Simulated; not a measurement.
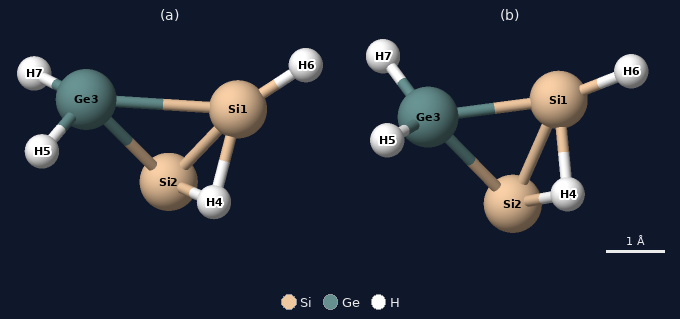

The structure of GeSi$_{2}$H$_{4}$ before (left) and after (right) a relaxation, at one scale.

Style: ball-and-stick. Shown face on.

Theory: RKS PBE-D4/def2-SVP.

The input:
```yaml
crystal:
  periodic: [false, false, false]
  atoms:
    - {symbol: Si, position_ang: [-1.511147, -1.002283, 0.699013]}
    - {symbol: Si, position_ang: [0.054711, -1.746088, -0.671696]}
    - {symbol: Ge, position_ang: [0.528620, 0.620247, 0.141206]}
    - {symbol: H, position_ang: [-1.469439, -1.104306, -0.974546]}
    - {symbol: H, position_ang: [0.449745, 1.586724, -1.047797]}
    - {symbol: H, position_ang: [-2.419507, -1.346537, 1.734760]}
    - {symbol: H, position_ang: [1.995049, 0.296351, 0.476594]}
basis:
  gaussian: {orbitals: def2-SVP}
hamiltonian: {xc: pbe, dispersion: d4}
relax: {f_tol: 0.03, max_steps: 250}
```

Run as
```bash
dft run in.yaml --threads 2 --pin off --events-out ev --progress --plain --max-ram 4352MiB
```

Q: Describe what moved and what it gained.

A: The energy falls by 1.406 eV in 7 geometry steps. The largest force component goes from 3.6 to 0.017 eV/Å. The atom that moves furthest after the best rigid fit is Si1 (0.45 Å). By element the largest moves are Si 0.45 Å, H 0.39 Å, Ge 0.37 Å. Some distances before and after: Si1–Ge3 2.665 → 2.313 Å, Si1–Si2 2.210 → 2.308 Å, Si1–H6 1.420 → 1.514 Å, Si2–H4 1.681 → 1.745 Å. Among the angles between lasting bonds that change: H4–Si1–H6 136.8° → 100.1°, Si2–Ge3–H7 92.9° → 114.7°, Si2–Ge3–H5 109.2° → 125.7°. The run took 13 s on 2 threads of Arm Neoverse V2 (shared host).
